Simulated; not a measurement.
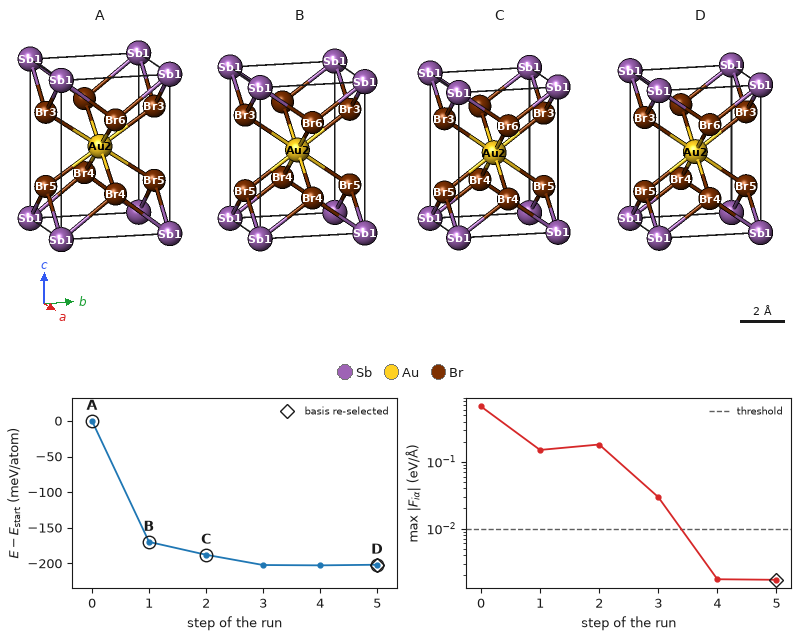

Frames of a relaxation of solid SbAuBr$_{4}$ (built on the NaHoF4-123 type type), marked on the history of the run. Style: ball-and-stick. Shown: the cell of the calculation, slightly off an axis.

Method: DFT, PBEsol, plane waves, PAW. Settings: plane-wave cutoff 420 eV; k-point mesh 4 × 4 × 4; occupations fermi dirac; smearing width 0.03 eV; no spin polarisation; cell and atoms relaxed; force threshold 0.01 eV/Å; at most 120 steps.

### What happens along the run?

The largest moves relative to the cell, 0.12 Å, are those of Br3, Br4, Br5 and Br6. Br4 goes along −c. Au and Sb stay in place. The drawn cell changes as follows: a = b 5.210 → 4.866 Å (−6.6 %), c 7.498 → 6.949 Å (−7.3 %); the volume changes by −19.1 %. Among the contacts that change: Sb1–Br3 3.286 → 2.987 Å, Au2–Br3 3.135 → 2.992 Å. Bond angles that change, for instance: Au2–Br6–Au2 112.4° → 108.8°. The space group stays P4/mmm (No. 123). After 4 accepted moves (5 points after the start) the energy has fallen by 202 meV per atom. Largest force component: 0.67 eV/Å at the start, 0.0017 eV/Å at the end. Pressure: −6.51 GPa at the start and −0.01 GPa at the end. The SCF was repeated once at an unchanged geometry on a basis and grid sized afresh for the cell, which shifted the energy by 0.9 meV per atom at most. Cost: 19 s on 2 threads of Arm Neoverse V2, on a shared host, peak memory 0.52 GiB. Energy changes below include the shifts from bases selected anew. From step 0 to 1: Br atoms move most (0.12 Å), volume −11.6 %, energy −170 meV per atom. From step 1 to 2: Br atoms move most (0.02 Å), volume −13.4 %, energy −18.0 meV per atom. From step 2 to 5: volume +5.7 %, energy −14.0 meV per atom.

| step | E − E(0), meV/atom | largest force component, eV/Å | pressure, GPa | volume, Å³/atom | note |
| --- | --- | --- | --- | --- | --- |
| 0 | 0.00 | 0.6730 | -6.51 | 33.917 |  |
| 1 | -169.80 | 0.1502 | -3.67 | 29.982 |  |
| 2 | -187.84 | 0.1811 | 3.28 | 25.953 |  |
| 3 | -202.21 | 0.0296 | -0.49 | 27.686 |  |
| 4 | -202.68 | 0.0017 | 0.00 | 27.423 |  |
| 5 | -201.83 | 0.0017 | -0.01 | 27.423 | same geometry, new basis |
